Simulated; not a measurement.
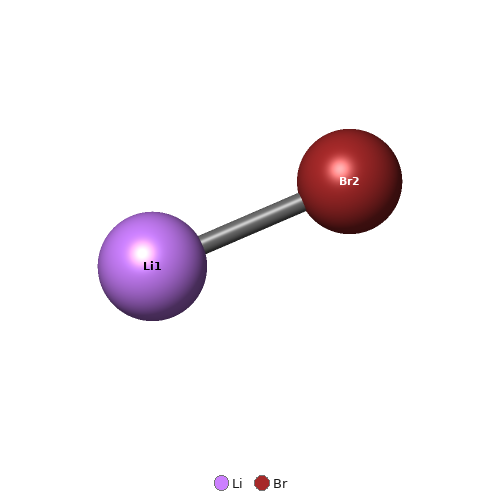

The system is BrLi; the picture shows the reference structure. The first coordinate is: separation of Br2 and Li1 along their line in the relaxed pair; the second: sideways slip of Li1. Nothing is relaxed (both partners rigid). The grid has 15 × 15 points; 120 points were computed and 105 follow by symmetry. Points are written as (first, second). All energies are given in kcal/mol relative to the two partners as ions far apart, frozen as in the relaxed pair, each in its own basis (no counterpoise correction). Theory: RKS PBE0-D4/def2-TZVPD.

Its coordinates:

```
atom   x (Å)   y (Å)    z (Å)
  Li  0.0000  0.0000  -1.0873
  Br  0.0000  0.0000   1.0873
```

Range: separation of Br2 and Li1 along their line in the relaxed pair from 1.827 to 3.227 Å; sideways slip of Li1 from −3.00 to 3.00 Å.

Q: What will the energy surface look like?

A: The lowest grid point is at (1.989 Å, −0.86 Å), −146.9 kcal/mol from the two partners as ions far apart, frozen as in the relaxed pair, each in its own basis (no counterpoise correction). The same energy is found at (1.989 Å, 0.86 Å). Some other grid points that lie below all their computed neighbours, which need not make them true minima: (2.158 Å, 0.00 Å) (0.018 kcal/mol higher). The energy also falls towards the edge at (1.827 Å, −1.29 Å) (0.28 kcal/mol above the lowest) and (1.827 Å, 1.29 Å) (0.28 kcal/mol above the lowest), where a further well may lie outside the range. The highest grid point, (3.227 Å, −3.00 Å), lies 63.9 kcal/mol above the lowest.

```
second ↓, first →   1.827   1.861   1.919   1.989   2.069   2.158   2.254   2.357   2.466   2.581   2.701   2.826   2.955   3.089   3.227
             3.00  −105.6  −105.0  −104.1  −102.9  −101.6  −100.1   −98.5   −96.8   −95.0   −93.1   −91.1   −89.1   −87.1   −85.1   −83.0
             2.57  −117.4  −116.8  −115.6  −114.1  −112.5  −110.6  −108.5  −106.4  −104.1  −101.7   −99.2   −96.7   −94.1   −91.6   −89.0
             2.14  −129.4  −128.6  −127.2  −125.5  −123.5  −121.3  −118.9  −116.4  −113.6  −110.7  −107.6  −104.5  −101.4   −98.3   −95.2
             1.71  −140.5  −139.7  −138.2  −136.4  −134.2  −131.7  −128.8  −125.8  −122.6  −119.3  −115.9  −112.3  −108.6  −105.0  −101.3
             1.29  −146.6  −146.3  −145.5  −144.3  −142.6  −140.2  −137.5  −134.3  −130.7  −126.9  −123.0  −119.1  −115.1  −110.9  −106.8
             0.86  −144.3  −145.3  −146.4  −146.9  −146.6  −145.3  −143.2  −140.4  −136.9  −133.0  −128.8  −124.4  −120.1  −115.7  −111.2
             0.43  −135.4  −138.2  −141.9  −144.9  −146.5  −146.8  −145.8  −143.6  −140.5  −136.7  −132.4  −127.9  −123.2  −118.6  −114.0
             0.00  −130.1  −133.8  −138.9  −143.1  −145.8  −146.9  −146.4  −144.6  −141.7  −138.0  −133.7  −129.1  −124.3  −119.7  −114.9
            −0.43  −135.4  −138.2  −141.9  −144.9  −146.5  −146.8  −145.8  −143.6  −140.5  −136.7  −132.4  −127.9  −123.2  −118.6  −114.0
            −0.86  −144.3  −145.3  −146.4  −146.9  −146.6  −145.3  −143.2  −140.4  −136.9  −133.0  −128.8  −124.4  −120.1  −115.7  −111.2
            −1.29  −146.6  −146.3  −145.5  −144.3  −142.6  −140.2  −137.5  −134.3  −130.7  −126.9  −123.0  −119.1  −115.1  −110.9  −106.8
            −1.71  −140.5  −139.7  −138.2  −136.4  −134.2  −131.7  −128.8  −125.8  −122.6  −119.3  −115.9  −112.3  −108.6  −105.0  −101.3
            −2.14  −129.4  −128.6  −127.2  −125.5  −123.5  −121.3  −118.9  −116.4  −113.6  −110.7  −107.6  −104.5  −101.4   −98.3   −95.2
            −2.57  −117.4  −116.8  −115.6  −114.1  −112.5  −110.6  −108.5  −106.4  −104.1  −101.7   −99.2   −96.7   −94.1   −91.6   −89.0
            −3.00  −105.6  −105.0  −104.1  −102.9  −101.6  −100.1   −98.5   −96.8   −95.0   −93.1   −91.1   −89.1   −87.1   −85.1   −83.0
```

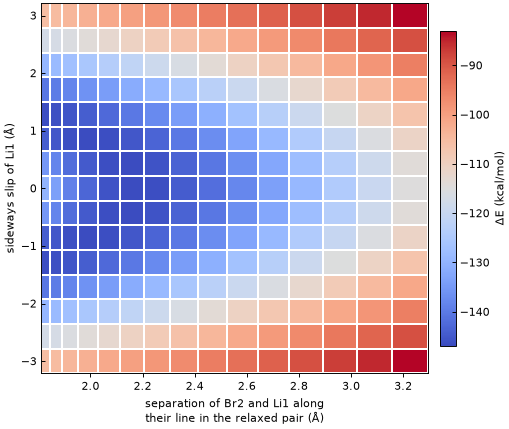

In the figure: one coloured cell a grid point.

Time for the 120 points that were run: 2.7 min on 1 thread of Arm Neoverse V2 (shared host).
